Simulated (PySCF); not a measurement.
**C4H13NSi (SMILES [H][Si]([H])([H])N(CC)CC): density, localisation and related maps**

The calculation's input:

```
{"job": {"kind": "nmr", "xc": "PBE0", "basis": "pcSseg-1"}, "charge": 0, "multiplicity": 1}
Si     0.970551     1.774190     0.651116
H      0.611558     2.061080     2.074107
H      2.452822     1.648370     0.497345
H      0.550958     2.967331    -0.163329
N      0.236456     0.268372     0.206808
C      0.749483    -0.509336    -0.906224
C      1.406644    -1.814939    -0.479475
C     -1.051832    -0.134591     0.735423
C     -2.247852     0.357189    -0.071335
H      1.484681     0.097653    -1.461780
H     -0.058379    -0.716614    -1.634082
H      2.272186    -1.616382     0.170760
H      0.706081    -2.452541     0.081614
H      1.752268    -2.388413    -1.353807
H     -1.083253    -1.236973     0.809685
H     -1.137071     0.230898     1.773127
H     -2.281666     1.457830    -0.092937
H     -2.202781     0.005207    -1.113898
H     -3.193632    -0.004893     0.361483
```

Launched as:

```sh
OMP_NUM_THREADS=1 python probes_run.py task.json out
```

Geometry: PBE0-D3(BJ)/def2-SVP.

Method: PBE0/pcSseg-1, SCF density, gas phase, non-relativistic in PySCF 2.14.0.

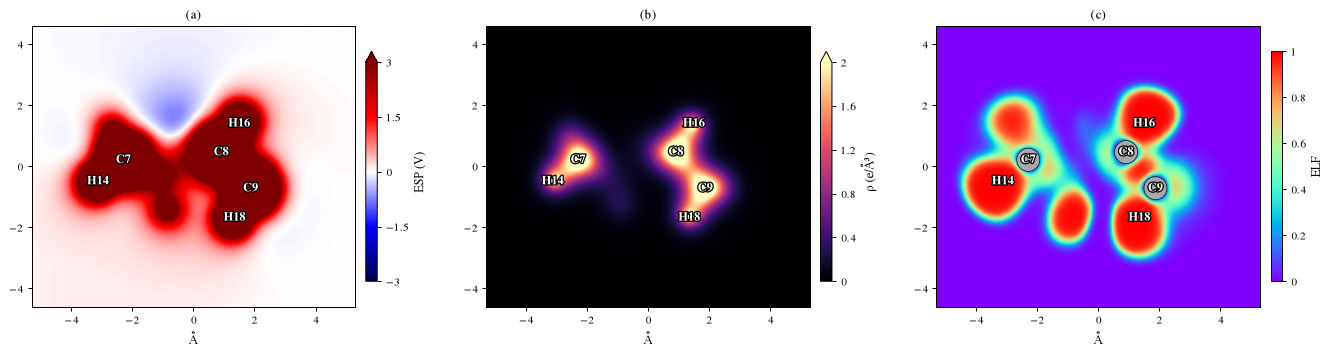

Figure 1. (a) electrostatic potential; (b) electron density; (c) electron localisation function on the plane of atoms C9, C8 and H16. Grey discs cover the atomic cores in the ELF map.

> What does the map show?

The section cuts through C and H sites. C–C (1.52 Å): the density is about 1.7 e/Å³ at the midpoint; the ELF peaks at about 0.95 between the atoms; a covalent bond. C–H (1.10 Å): ρ at the midpoint is about 1.9 e/Å³; the ELF climbs to about 1 towards the hydrogen, as it does in any bond to H: an ordinary covalent bond to hydrogen. In this plane, outside the dense part of the molecule, the potential is most negative (−0.7 V) near N5, which lies off the plane.

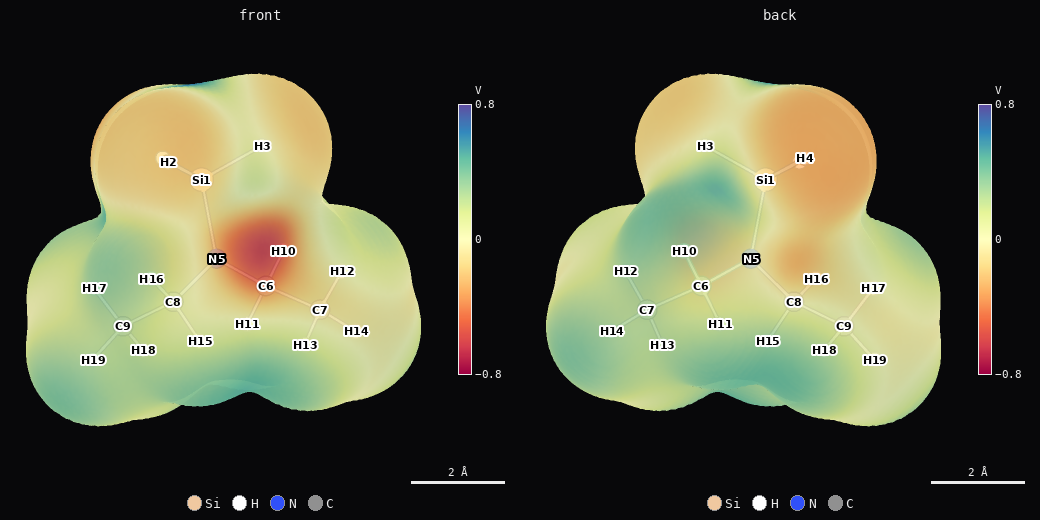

Figure 2. The electrostatic potential painted on the density surface at 0.001 e/bohr³, seen from the front and from behind; red is negative and blue positive.

> Describe the electrostatic potential map.

The most negative region (about −0.6 V) lies over N5 and C7, the most positive (about +0.6 V) over Si1.

Timing: the PBE0/pcSseg-1 NMR shielding run behind this (19 atoms in its input) took 68 s of wall time on one thread of AMD EPYC, with a peak memory of 1 GiB. The host was shared with other jobs, which can slow a run.
